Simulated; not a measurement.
# Simulated STM of Nb(310), part 2 of 3

Wanted: filled- and empty-state images of Nb(310).

Plane-wave DFT, PBEsol, built-in PAW (the session's first sound run).

So far, work function, upper face (eV): step 2 (relaxation) 3.80.

## 3. Images and spectra

This step: plane-wave DFT, PBEsol, built-in PAW; Tersoff-Hamann images.

In the Tersoff-Hamann model the current follows the density of the states between the Fermi level and the bias, at the tip's place. That density is a faint tail, so the mesh is dense, empty bands are added and converged tightly, and narrow windows give the spectrum.

input.yaml reads:

```yaml
crystal:
  lattice:
    - [3.3, 0.0, 0.0]
    - [-1.65, 5.21775814, 0.0]
    - [0.0, 0.0, 25.3484130228]
  atoms:
    - { symbol: Nb, position: [0.9, 0.8, 0.3353267123] }
    - { symbol: Nb, position: [0.2, 0.4, 0.3764950342] }
    - { symbol: Nb, position: [0.5, 0.0, 0.4176633561] }
    - { symbol: Nb, position: [0.8017989048, 0.6035176717, 0.454789244] }
    - { symbol: Nb, position: [0.1016427303, 0.2028856727, 0.4968647166] }
    - { symbol: Nb, position: [0.3975427615, 0.7942922094, 0.5386221011] }
    - { symbol: Nb, position: [0.6970311685, 0.3931604408, 0.5785347141] }
    - { symbol: Nb, position: [-0.0111425254, -0.0238343652, 0.6188927139] }
    - { symbol: Nb, position: [0.2931521357, 0.5846288442, 0.6497520319] }
kpoints:
  mp_grid: { grid: [20, 12, 1] }
hamiltonian:
  xc: pbesol
scf:
  occupations: { method: fermi_dirac, width: 0.05 }
  convergence: { dr2_threshold: 1.0e-09 }
  n_extra_bands: 20
efield:
  axis: 3
  dipole_correction: true
  ramp_position: 0.97
  ramp_width: 0.06
output:
  band_densities:
    - { e_range: [-0.2, 0] }
    - { e_range: [-0.7, 0] }
    - { e_range: [-1.5, 0] }
    - { e_range: [0, 0.2] }
    - { e_range: [0, 0.7] }
    - { e_range: [0, 1.5] }
    - { e_range: [-2.0, -1.8] }
    - { e_range: [-1.8, -1.6] }
    - { e_range: [-1.6, -1.4] }
    - { e_range: [-1.4, -1.2] }
    - { e_range: [-1.2, -1.0] }
    - { e_range: [-1.0, -0.8] }
    - { e_range: [-0.8, -0.6] }
    - { e_range: [-0.6, -0.4] }
    - { e_range: [-0.4, -0.2] }
    - { e_range: [0.2, 0.4] }
    - { e_range: [0.4, 0.6] }
    - { e_range: [0.6, 0.8] }
    - { e_range: [0.8, 1.0] }
    - { e_range: [1.0, 1.2] }
    - { e_range: [1.2, 1.4] }
    - { e_range: [1.4, 1.6] }
    - { e_range: [1.6, 1.8] }
    - { e_range: [1.8, 2.0] }
  band_residual_tolerance: 0.0001
  dos: { projected: true, e_range: [-5, 4] }
  write_potential: true
  write_density: true
  volumetric_format: npy
```

Launch:

```
$ dft run input.yaml --threads 4 --pin off --max-ram 6144MiB --backend cpu --events-out ev --progress --plain --runs-dir out
```

Numbers of over 12 decimals in the logs are rounded to 6 here.

Output:

```text
[...]
Crystal: 9 atoms, lattice volume = 436.464 Å³
Basis set: ecut = 420 eV, 8569 PW (Γ)
Bands: 79, of which v1, the nominal top of the filled ones, is band 59 counted from 1 (58 counted from 0)
Symmetry: 1 space group operations
[...]
k-points: 122 of 240 (time reversal used)
[...]
SCF iter   1: F=—  HF=-40453.498734 eV  |F-HF|=—  |Δ(HF+E_count)|=         —  Δρ=9.75e-3  dr2=6.93e0  ethr=1.77e-3  p=-0.023 e·Å  D=-9.70e-3 V/Å  ΔV_dip=0.25 eV  dr2_dipole=3.47e-2  V_vac-E_F(+/−)=4.34/4.09 eV  ⟨swp⟩=8.6  Hψ=43597  notcnv=0  defer=351
[...]
SCF iter  11: F=-40453.274809 eV  HF=-40453.274809 eV  |F-HF|=8.73e-11  |Δ(HF+E_count)|=   1.06e-9  Δρ=1.81e-7  dr2=4.29e-10  ethr=1.00e-12  p=-0.015 e·Å  D=-6.28e-3 V/Å  ΔV_dip=0.16 eV  dr2_dipole=1.54e-11  V_vac-E_F(+/−)=3.80/3.64 eV  ⟨swp⟩=18.4  Hψ=43674  notcnv=0
SCF 1 converged in 11 iterations: F = -40453.274809 eV  dr2 = 4.29e-10
[...]
NSCF: frozen V_eff on 6 k-points
efield: sawtooth ramp at fractional position 0.9700 (kept from the solve that this one continues, or follows in the run), width 0.0600; the density the first Hamiltonian is built on has a dipole p = -0.015 e·Å; the dipole correction subtracts the counter field D = -6.28e-3 V/Å, which shifts the + side's vacuum level by +0.16 eV against the − side's; the planar-averaged density in the ramp window peaks in size at 4.0e-7 e/Å³
[...]
SCF converged after 11 iterations
Free energy (F): -40453.274809 eV
[...]
Internal energy: -40453.171411 eV  (E = F + TS)
E sigma→0 (E₀):  -40453.223110 eV
Entropy (-TS):   -0.103398 eV (-11.489 meV/atom)
Fermi energy:    4.370684 eV
Dipole field:    D = -0.006274 V/Å  (p = -0.015133 e·Å, saw-weighted, corrected)
Work function:   Φ+ = 3.7986 eV   Φ− = 3.6396 eV
[...]
--- Band table (eV; the first three rows and the last of 122) ---
  k-point 0: bands = [... 55 lower, 4.2933, 4.2939, 4.3842, 4.5868, 4.6772, 4.7235, 5.0832, 5.0858, ... 16 higher]
  k-point 1: bands = [... 55 lower, 4.3244, 4.4228, 4.4516, 4.6566, 4.6927, 4.7186, 5.0713, 5.1404, ... 16 higher]
  k-point 2: bands = [... 55 lower, 4.3392, 4.4274, 4.5095, 4.6163, 4.6772, 4.9165, 5.0851, 5.1773, ... 16 higher]
  k-point 121: bands = [... 55 lower, 3.8774, 4.0385, 4.1150, 4.5479, 4.6316, 4.8442, 4.9147, 5.5319, ... 16 higher]
--- Band densities, each state counted as filled ---
  window                                       electrons  max residual (eV)  cut levels
  e_range: [-0.2, 0]                            2.300000             4.4e-6           0
  e_range: [-0.7, 0]                            8.366667             4.4e-6           0
  e_range: [-1.5, 0]                           18.875000             4.4e-6           0
  e_range: [0, 0.2]                             2.675000             1.7e-5           0
  e_range: [0, 0.7]                             7.008333             4.8e-5           0
  e_range: [0, 1.5]                            14.566667             4.8e-5           0
  e_range: [-2, -1.8]                           1.550000             3.3e-6           0
  e_range: [-1.8, -1.6]                         3.566667             3.4e-6           0
  e_range: [-1.6, -1.4]                         3.216667             3.4e-6           0
  e_range: [-1.4, -1.2]                         2.475000             3.3e-6           0
  e_range: [-1.2, -1]                           2.641667             3.3e-6           0
  e_range: [-1, -0.8]                           2.683333             3.3e-6           0
  e_range: [-0.8, -0.6]                         2.741667             3.4e-6           0
  e_range: [-0.6, -0.4]                         2.366667             3.3e-6           0
  e_range: [-0.4, -0.2]                         2.433333             3.3e-6           0
  e_range: [0.2, 0.4]                           1.925000             2.0e-5           0
  e_range: [0.4, 0.6]                           1.758333             4.8e-5           0
  e_range: [0.6, 0.8]                           1.658333             3.1e-5           0
  e_range: [0.8, 1]                             1.550000             3.4e-5           0
  e_range: [1, 1.2]                             1.775000             3.4e-5           0
  e_range: [1.2, 1.4]                           2.383333             3.5e-5           0
  e_range: [1.4, 1.6]                           1.633333             3.4e-5           0
  e_range: [1.6, 1.8]                           2.216667             3.5e-5           0
  e_range: [1.8, 2]                             1.783333             3.5e-5           0
```

The job ended after 2.6 min (4 threads of Intel Xeon Platinum 8259CL at 2.50GHz (Skylake/Cascade Lake), shared host; peak memory 4.1 GiB; 10 min of CPU time).

Numbers from this step:

```yaml
energy_at_zero_smearing: -40453.2231 eV
work_function_upper_face: 3.799 eV
work_function_lower_face: 3.640 eV
dipole_along_the_normal: -0.01513 e·Å
decay_constant_at_minus_0p2_v: 0.9859 Å⁻¹
decay_constant_at_minus_0p7_v: 1.018 Å⁻¹
decay_constant_at_minus_1p5_v: 1.056 Å⁻¹
decay_constant_at_plus_0p2_v: 0.9980 Å⁻¹
decay_constant_at_plus_0p7_v: 0.9700 Å⁻¹
decay_constant_at_plus_1p5_v: 0.8825 Å⁻¹
step_between_the_vacuum_levels: 0.1590 eV
```

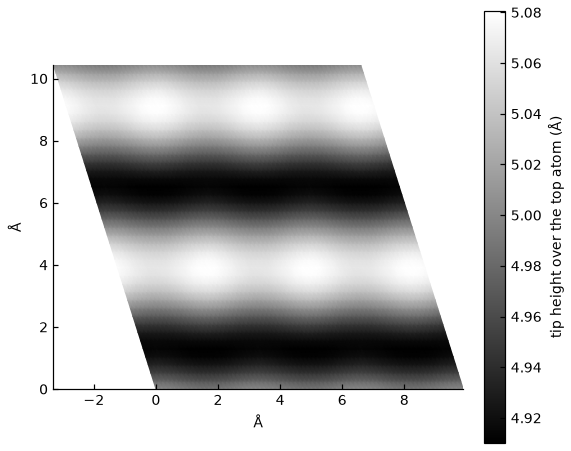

Tip height over the top atom over a1 and a2. Constant current at the density 3.300e-06 e/Å^3, sample bias +0.2 V. The cell is repeated, with its origin at the lower left corner.

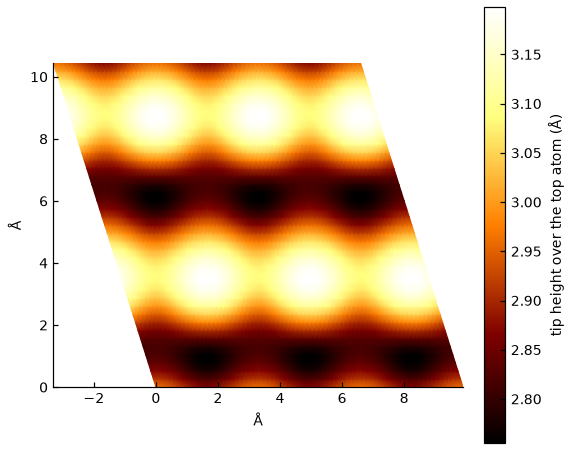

Tip height over the top atom over a1 and a2. Constant current at the density 7.157e-04 e/Å^3, sample bias +0.7 V. The cell is repeated, with its origin at the lower left corner.

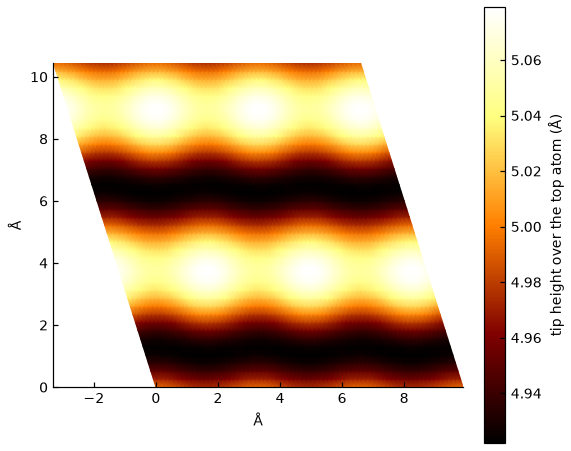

Tip height over the top atom over a1 and a2. Constant current at the density 1.476e-05 e/Å^3, sample bias +0.7 V. The cell is repeated, with its origin at the lower left corner.

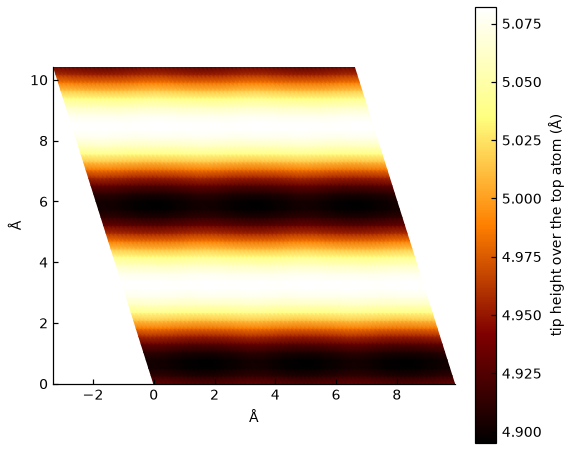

Tip height over the top atom over a1 and a2. Constant current at the density 4.608e-06 e/Å^3, sample bias -0.2 V. The cell is repeated, with its origin at the lower left corner.

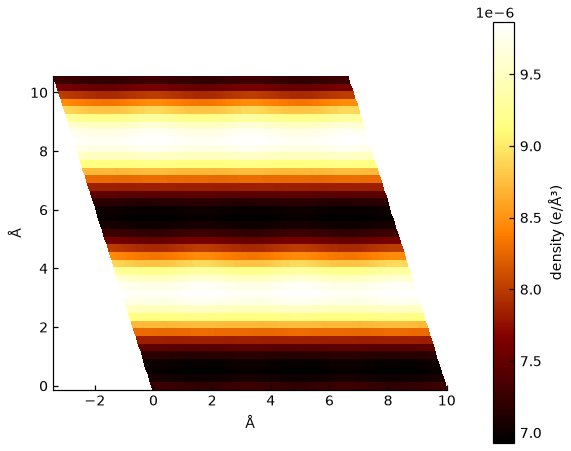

Density over a1 and a2. Constant height 5 Å over the top atom, sample bias -0.7 V. The cell is repeated, with its origin at the lower left corner.

Local density of states 4 A over the top atom against energy, zero at the Fermi level; values in e/(Å³ eV):

| energy (eV) | mean over the cell | over Nb (atom 9) |
| --- | --- | --- |
| -1.90 | 8.9e-6 | 1.1e-5 |
| -1.70 | 1.5e-5 | 1.2e-5 |
| -1.50 | 1.8e-5 | 1.8e-5 |
| -1.30 | 2.1e-5 | 2.2e-5 |
| -1.10 | 3.5e-5 | 3.6e-5 |
| -0.90 | 3.0e-5 | 3.3e-5 |
| -0.70 | 6.8e-5 | 7.2e-5 |
| -0.50 | 4.3e-5 | 5.3e-5 |
| -0.30 | 8.2e-5 | 1.0e-4 |
| -0.10 | 1.7e-4 | 2.2e-4 |
| 0.10 | 1.2e-4 | 1.4e-4 |
| 0.30 | 1.6e-4 | 1.7e-4 |
| 0.50 | 1.6e-4 | 1.6e-4 |
| 0.70 | 2.0e-4 | 2.7e-4 |
| 0.90 | 2.2e-4 | 3.1e-4 |
| 1.10 | 4.2e-4 | 5.8e-4 |
| 1.30 | 6.3e-4 | 8.6e-4 |
| 1.50 | 6.9e-4 | 0.00112 |
| 1.70 | 6.4e-4 | 0.00110 |
| 1.90 | 3.3e-4 | 5.3e-4 |

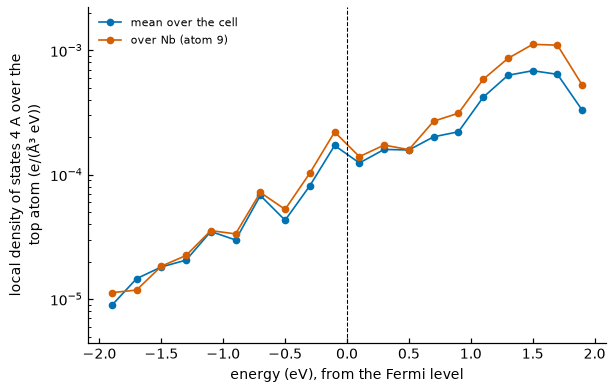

Local density of states 4 A over the top atom against energy.

States from 0 to 0.2 eV. The planar mean of the window's density by height over the top atom:

| height over the top atom (Å) | planar mean of the window's density (e/Å³) |
| --- | --- |
| 1.50 | 0.00272 |
| 1.75 | 0.00181 |
| 2.00 | 0.00118 |
| 2.25 | 7.5e-4 |
| 2.50 | 4.7e-4 |
| 2.75 | 2.9e-4 |
| 3.00 | 1.8e-4 |
| 3.25 | 1.1e-4 |
| 3.50 | 6.7e-5 |
| 3.75 | 4.1e-5 |
| 4.00 | 2.5e-5 |
| 4.25 | 1.5e-5 |
| 4.50 | 9.1e-6 |
| 4.75 | 5.5e-6 |
| 5.00 | 3.3e-6 |
| 5.25 | 2.0e-6 |
| 5.50 | 1.2e-6 |
| 5.75 | 7.1e-7 |
| 6.00 | 4.2e-7 |
| 6.25 | 2.5e-7 |
| 6.50 | 1.5e-7 |
| 6.75 | 9.1e-8 |
| 7.00 | 5.5e-8 |

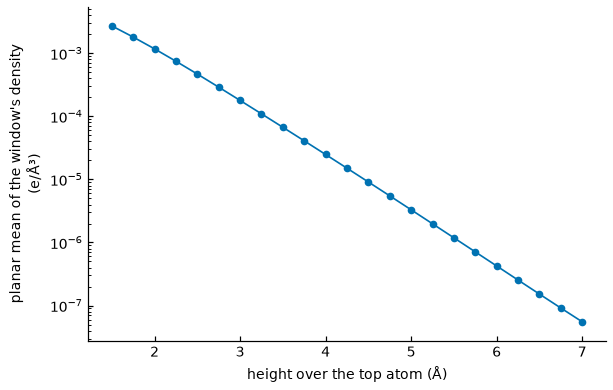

Planar mean of the window's density against height over the top atom.

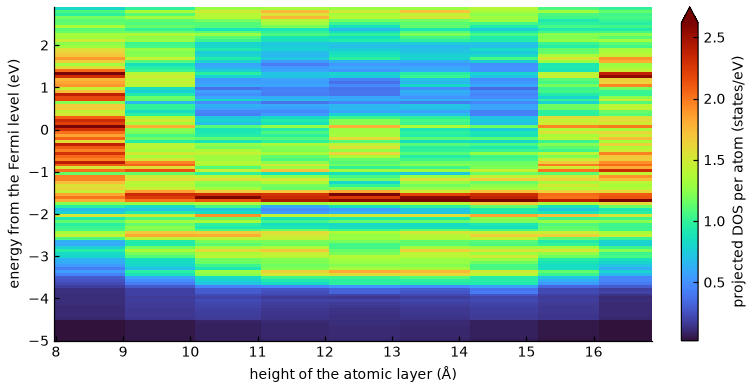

Projected DOS per atom over height of the atomic layer and energy from the Fermi level. Layers: Nb Nb Nb Nb Nb Nb Nb Nb Nb from below.

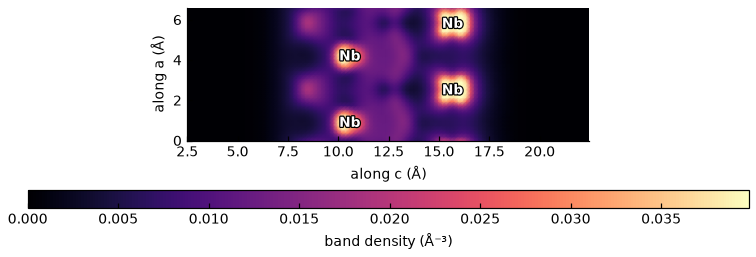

Band density in the ca plane at fractional y = 0.000, with atoms of Nb within 0.2 Å of it. The map starts off the cell's origin, so that atoms lie inside it. The far vacuum is left out of the map.

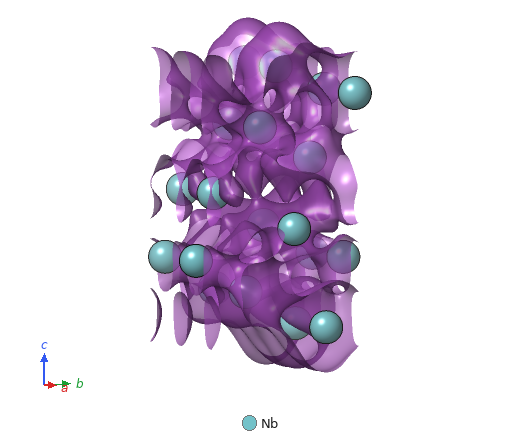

Surface of band density = 0.0099 Å⁻³, which holds about 70 % of the integral of its size. 2×1×1 cells are drawn.

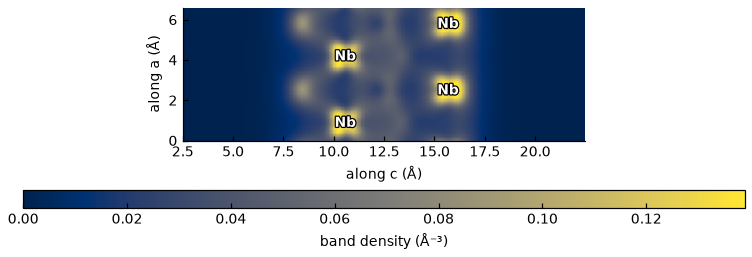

Band density in the ca plane at fractional y = 0.000, with atoms of Nb within 0.2 Å of it. The map starts off the cell's origin, so that atoms lie inside it. The far vacuum is left out of the map.

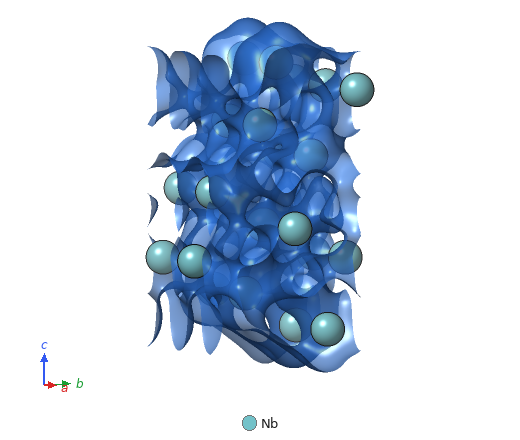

Surface of band density = 0.036 Å⁻³, which holds about 70 % of the integral of its size. 2×1×1 cells are drawn.

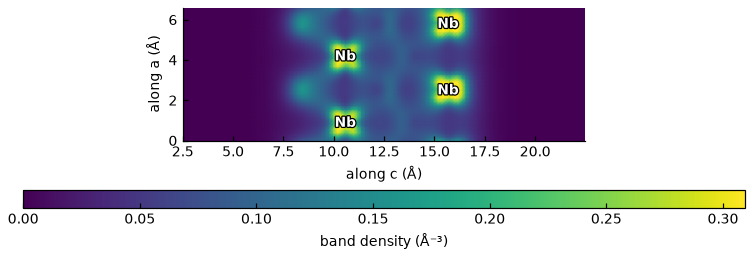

Band density in the ca plane at fractional y = 0.000, with atoms of Nb within 0.2 Å of it. The map starts off the cell's origin, so that atoms lie inside it. The far vacuum is left out of the map.

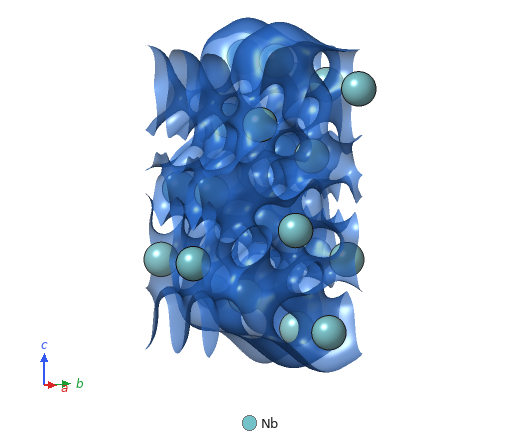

Surface of band density = 0.083 Å⁻³, which holds about 70 % of the integral of its size. 2×1×1 cells are drawn.

By hand: a state at energy E under a flat barrier decays with κ = 0.512 √(barrier in eV) Å⁻¹. For the window at +0.2 V the mean barrier is 3.80 − (+0.10) = 3.70 eV, so κ = 0.99 Å⁻¹ for states at the zone centre; the fit gives 1.00 Å⁻¹. The two agree.

Over the biases and setpoints the corrugation runs from 0.14 to 0.64 Å.

## 4. Another functional: hamiltonian.xc = "lda"

This step: plane-wave DFT, LDA, built-in PAW; Tersoff-Hamann images, but for the change named below.

The geometry is kept and the functional is LDA; other changes against the main runs: but for the change named below files.

input.yaml, the sections that differ from step 3:

```yaml
hamiltonian:
  xc: lda
output:
  band_densities: [{ e_range: [-0.7, 0] }, { e_range: [0, 0.7] }]
  write_potential: true
  write_density: true
  volumetric_format: npy
# crystal, kpoints, scf, efield: as in step 3
```

Output:

```text
[...]
Crystal: 9 atoms, lattice volume = 436.464 Å³
Basis set: ecut = 420 eV, 8569 PW (Γ)
Bands: 79, of which v1, the nominal top of the filled ones, is band 59 counted from 1 (58 counted from 0)
Symmetry: 1 space group operations
[...]
k-points: 122 of 240 (time reversal used)
[...]
SCF iter   1: F=—  HF=-39977.423412 eV  |F-HF|=—  |Δ(HF+E_count)|=         —  Δρ=1.00e-2  dr2=6.50e0  ethr=1.77e-3  p=-0.023 e·Å  D=-9.70e-3 V/Å  ΔV_dip=0.25 eV  dr2_dipole=3.14e-2  V_vac-E_F(+/−)=4.50/4.26 eV  ⟨swp⟩=8.6  Hψ=43796  notcnv=0  defer=330
[...]
SCF iter  11: F=-39977.214863 eV  HF=-39977.214863 eV  |F-HF|=2.40e-10  |Δ(HF+E_count)|=  5.82e-10  Δρ=1.35e-7  dr2=3.02e-10  ethr=1.00e-12  p=-0.014 e·Å  D=-5.99e-3 V/Å  ΔV_dip=0.15 eV  dr2_dipole=5.60e-14  V_vac-E_F(+/−)=3.99/3.84 eV  ⟨swp⟩=2.0  Hψ=17273  notcnv=0
SCF 1 converged in 11 iterations: F = -39977.214863 eV  dr2 = 3.02e-10
[...]
SCF converged after 11 iterations
Free energy (F): -39977.214863 eV
[...]
Internal energy: -39977.111104 eV  (E = F + TS)
E sigma→0 (E₀):  -39977.162984 eV
Entropy (-TS):   -0.103759 eV (-11.529 meV/atom)
Fermi energy:    4.199208 eV
Dipole field:    D = -0.005988 V/Å  (p = -0.014442 e·Å, saw-weighted, corrected)
Work function:   Φ+ = 3.9888 eV   Φ− = 3.8370 eV
[...]
--- Band table (eV; the first three rows and the last of 122) ---
  k-point 0: bands = [... 55 lower, 4.1099, 4.1155, 4.1968, 4.3975, 4.4898, 4.5363, 4.9005, 4.9027, ... 16 higher]
  k-point 1: bands = [... 55 lower, 4.1407, 4.2376, 4.2678, 4.4703, 4.5068, 4.5309, 4.8861, 4.9601, ... 16 higher]
  k-point 2: bands = [... 55 lower, 4.1581, 4.2419, 4.3260, 4.4361, 4.4934, 4.7321, 4.9026, 4.9977, ... 16 higher]
  k-point 121: bands = [... 55 lower, 3.7202, 3.8789, 3.9509, 4.3722, 4.4691, 4.6835, 4.7525, 5.3644, ... 16 higher]
--- Band densities, each state counted as filled ---
  window                                       electrons  max residual (eV)  cut levels
  e_range: [-0.7, 0]                            8.375000             2.7e-6           0
  e_range: [0, 0.7]                             7.083333             4.9e-4           0
```

The job ended after 3 min (4 threads; peak memory 4.1 GiB; 12 min of CPU time).

Numbers from this step:

- energy at zero smearing: -39977.1630 eV
- work function, upper face: 3.989 eV
- work function, lower face: 3.837 eV
- dipole along the normal: -0.01444 e·Å
- decay constant at -0.7 V: 1.045 Å⁻¹
- decay constant at +0.7 V: 0.9964 Å⁻¹
- step between the vacuum levels: 0.1518 eV

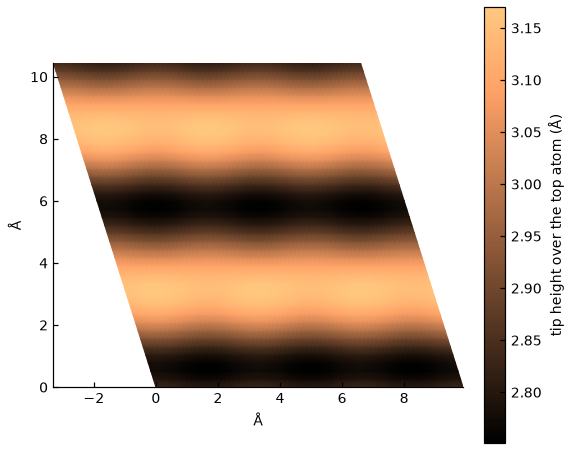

Tip height over the top atom over a1 and a2. Constant current at the density 5.128e-04 e/Å^3, sample bias -0.7 V. The cell is repeated, with its origin at the lower left corner.

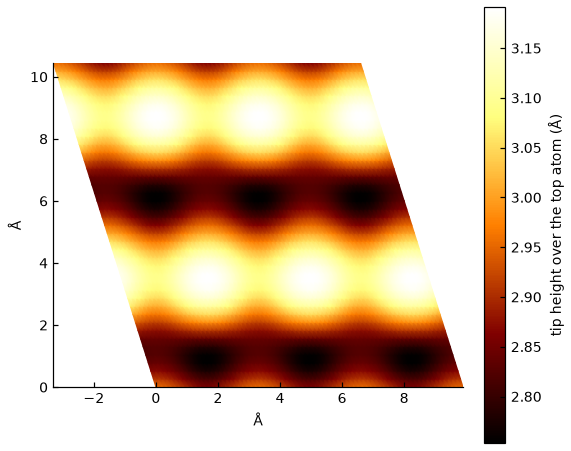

Tip height over the top atom over a1 and a2. Constant current at the density 7.506e-04 e/Å^3, sample bias +0.7 V. The cell is repeated, with its origin at the lower left corner.

The work function comes to 3.99 eV, +0.19 eV from the first level.

[end of part 2 of 3]

[Logs are printed without paths, hosts, clocks, repeated set-up lines and the standing remarks that a program may print on its own settings, such as how far it seeks lower states.]

[Hosts, paths, dates, database ids (printed as entryN), source tags and the programs' standing remarks are cut or masked in the printed files.]
